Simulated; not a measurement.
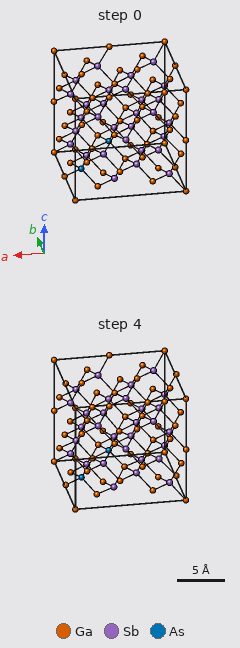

The structure of solid Ga$_{32}$Sb$_{30}$As$_{2}$ (a generated structure, set up in P1) before (top) and after (bottom) a relaxation, at one scale.

The picture is a ball-and-stick view of the cell of the calculation (origin shifted), seen from a free direction.

Level of theory: DFT, PBEsol, PAW, plane waves. Set-up: plane-wave cutoff 420 eV; k-point mesh 1 × 1 × 1; mesh shifted by (0.25, 0.25, 0.25); no spin polarisation; cell relaxed at fixed shape; force threshold 0.03 eV/Å; at most 80 steps.

What changed between the two?

The energy falls by 12.9 meV per atom in 4 geometry steps. Largest force component: 1 eV/Å at the start, 0.013 eV/Å at the end. Pressure: 0.08 GPa at the start and 0.00 GPa at the end. The atom that moves furthest relative to the cell is a Ga atom (0.17 Å along [3 −2 −3]). By element the largest moves are Ga 0.17 Å, Sb 0.08 Å, As 0.04 Å. Cell: a = b = c 12.172 → 12.164 Å (−0.1 %). Volume −0.2 %. Among the contacts that change: As–Ga 2.658 → 2.495 Å, As–Ga 2.636 → 2.493 Å, As–Ga 2.649 → 2.512 Å, Ga–Sb 2.740 → 2.633 Å. Bond angles that change, for instance: As–Ga–As 108.8° → 113.6°, Sb–Ga–Sb 112.7° → 107.9°, Sb–Ga–Sb 109.6° → 105.3°. Within 0.06 Å the space group is P1 at the start and Cmm2 at the end; at a tighter tolerance small leftover displacements or strains of the cell lower it.

The run behind this (64 atoms in its input) took 5.8 s (wall time) on one NVIDIA GB200 GPU, with 8 threads of Arm Neoverse V2. The command was `dft run in.yaml --threads 8 --pin off --max-ram 118750MiB --runs-dir r --events-out ev --progress --plain --backend cuda --devices 0, --max-vram 170GiB`. The host was shared with other jobs. The program was a development build.
